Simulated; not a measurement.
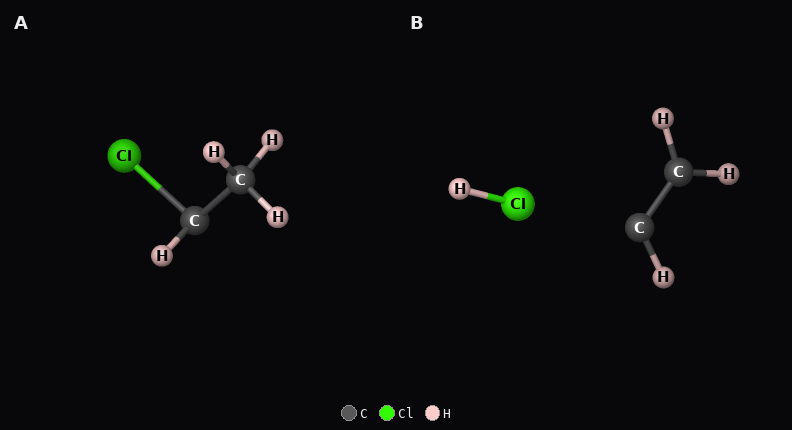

2 stationary structures of one formula. The species has charge −1 and is a spin singlet. Geometries: PBE0-D4/def2-TZVPD. Electronic energies: RHF-CCSD(T) (frozen core)/def2-TZVPPD, without zero-point energy. No frequency run is at hand to confirm each as a minimum. Each is one conformer, not always the lowest.

Question: Which is lowest in energy, and by how much?

Answer: A is lowest (C1); B lies 117.8 kJ/mol above it (Cs).

Give E(B) − E(A) in kJ/mol at these levels too: PBE-D4/def2-TZVPPD; r2SCAN-D4/def2-TZVPPD; PBE0-D4/def2-TZVPD; B3LYP-D4/def2-TZVPPD; PBE0-D4/def2-TZVPPD; ωB97M-V/def2-TZVPPD; RHF-CCSD(T) (frozen core)/def2-TZVPPD.

| level | E(B) − E(A) (kJ/mol) |
| --- | --- |
| PBE-D4/def2-TZVPPD | +102.6 |
| r2SCAN-D4/def2-TZVPPD | +116.0 |
| PBE0-D4/def2-TZVPD | +124.6 |
| B3LYP-D4/def2-TZVPPD | +106.2 |
| PBE0-D4/def2-TZVPPD | +124.2 |
| ωB97M-V/def2-TZVPPD | +124.4 |
| RHF-CCSD(T) (frozen core)/def2-TZVPPD | +117.8 |

Run times: 14 timed runs behind this (inputs of 7 atoms) took 1.6 to 46 s of wall time each (median 3.7 s), on 2 threads of Arm Neoverse V2. The hosts were shared, and the program was a development build.
